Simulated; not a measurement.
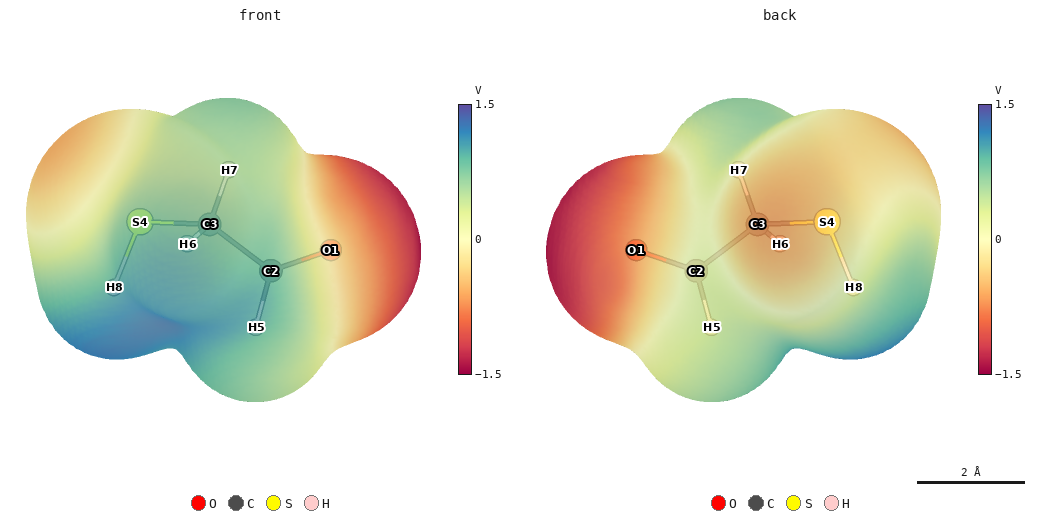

C2H4OS (SMILES O=CCS). The molecular electrostatic potential painted on the density surface at 0.001 e/bohr³, seen from the front and from behind; red is negative and blue positive.

These are results of an electronic-structure code, RKS B3LYP-D4/def2-SVP, not measurements.

```yaml
atoms:
  - { symbol: O, position_ang: [-1.6547, 0.3438, -0.6599] }
  - { symbol: C, position_ang: [-0.5161, 0.7111, -0.5365] }
  - { symbol: C, position_ang: [0.5260, -0.0038, 0.2967] }
  - { symbol: S, position_ang: [1.9329, -0.5490, -0.7555] }
  - { symbol: H, position_ang: [-0.1347, 1.6257, -1.0656] }
  - { symbol: H, position_ang: [0.8928, 0.6446, 1.1087] }
  - { symbol: H, position_ang: [0.0808, -0.9094, 0.7323] }
  - { symbol: H, position_ang: [2.4981, 0.6722, -0.9032] }
```

**Which sites attract a positive test charge, and which a negative one?**

A positive charge is drawn to the negative regions and a negative charge to the positive ones. The most negative region (about −1.4 V) lies over O1, the most positive (about +1.3 V) over C3, H5 and H8. O1 is a likely acceptor of a hydrogen bond.

Timing: the B3LYP-D4/def2-SVP relaxation behind this (8 atoms in its input) took 2.3 min of wall time on one thread of Intel Xeon at 2.5 GHz (Skylake/Cascade Lake), with a peak memory of 0.16 GiB. The host was shared with other jobs. The program was a development build.
